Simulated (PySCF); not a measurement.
## Electronic structure of C2H4Si (ethynylsilane) in real space

The calculation's input:

```
{"job": {"kind": "sp", "xc": "wB97X", "basis": "def2-TZVP", "d3": "d3bj", "grid": 2}, "charge": 0, "multiplicity": 1}
C      1.964733    -0.104413    -0.082987
C      0.756322    -0.040172     0.043298
Si    -1.064974     0.059310     0.232640
H      3.033323    -0.160945    -0.194497
H     -1.668501     0.580176    -1.028227
H     -1.609997    -1.299058     0.520918
H     -1.398446     0.978109     1.359570
```

Run with:

```sh
OMP_NUM_THREADS=1 python redox_run.py task.json out
```

Geometry: PBE0-D3(BJ)/def2-SVP.

All numbers below come from DFT single point, gas phase, functional wB97X (PySCF 2.14.0, density-fitted response routines).

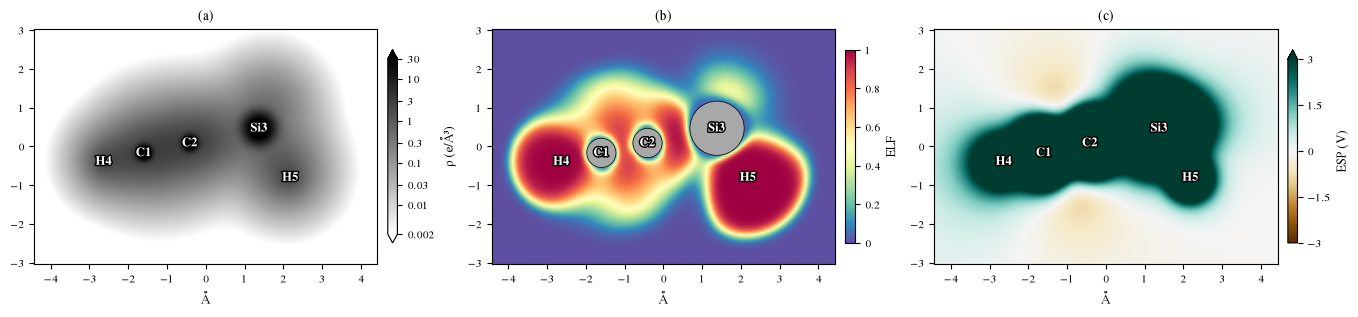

Figure 1. (a) total electron density; (b) electron localisation function; (c) molecular electrostatic potential on the plane of atoms C2, Si3 and H5. Grey discs cover the atomic cores in the ELF map.

Q: What do the fields say about this system?

A:
- The plane passes through C, Si and H nuclei.
- C–C (1.22 Å): ρ at the midpoint is about 2.8 e/Å³; the ELF peaks at about 0.85 between the atoms (a short, multiple covalent bond).
- C–Si (1.83 Å): ρ is about 0.98 e/Å³ halfway; the ELF peaks at about 0.95 between the atoms, as expected for localised, covalent bonding.
- C–H (1.08 Å): ρ is about 2.1 e/Å³ halfway; the ELF climbs to about 1 towards the hydrogen, as it does in any bond to H (a covalent bond by its length).
- Si–H (1.49 Å): ρ at the midpoint is about 0.81 e/Å³; the ELF climbs to about 1 towards the hydrogen.
- In this plane, outside the dense part of the molecule, the potential is most negative (−0.8 V) near C2.

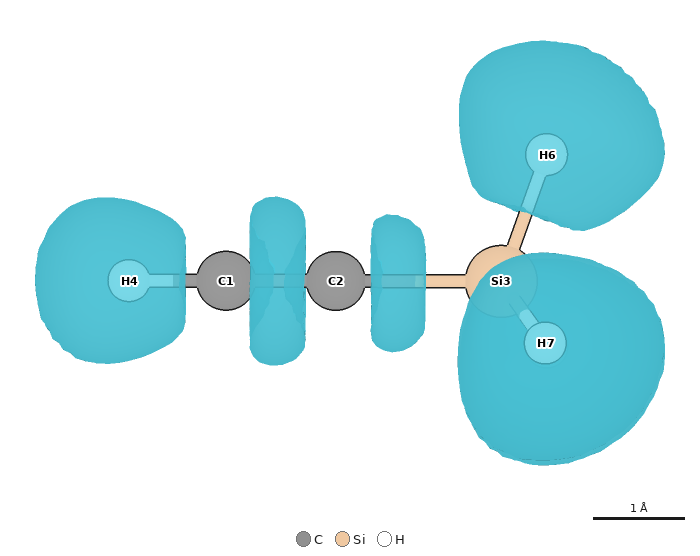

Figure 2. Isosurface of the ELF at 0.8 (cyan), seen at a tilt. Only the valence region is drawn (cores and ρ < 0.01 e/Å³ removed).

Q: Identify the bonds, lone pairs and shells in this picture.

A: At this value the surface marks out one region between bonded C–C atoms (shared pairs), one region between bonded C–Si atoms (shared pairs) and four regions around hydrogen nuclei.

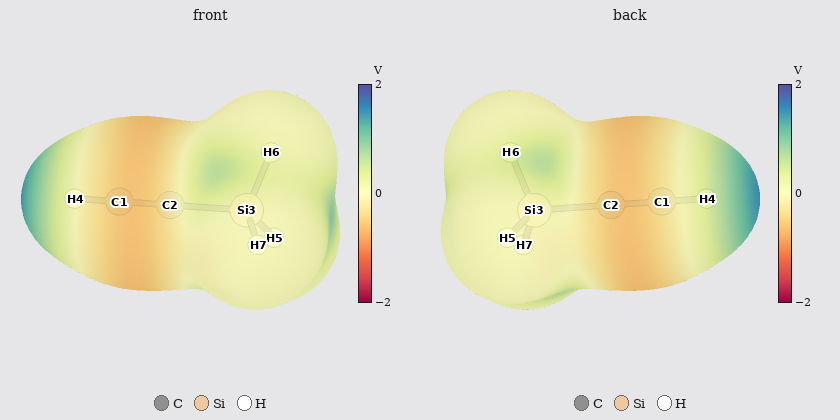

Figure 3. The molecular electrostatic potential painted on the density surface at 0.001 e/bohr³, seen from the front and from behind; red is negative and blue positive.

Q: Which sites attract a positive test charge, and which a negative one?

A: A positive charge is drawn to the negative regions and a negative charge to the positive ones. The most negative region (about −0.6 V, or −14 kcal/mol for a unit charge) lies over C1 and C2, the most positive (about +1.5 V, or +35 kcal/mol for a unit charge) over H4.

Q: What dipole moment does the calculation give?

A: Its dipole moment is 0.43 D.

Run time: the PySCF run behind this (7 atoms in its input) took 4.4 s of wall time on one thread of Arm Neoverse V1, with a peak memory of 0.49 GiB. The host was shared with other jobs.
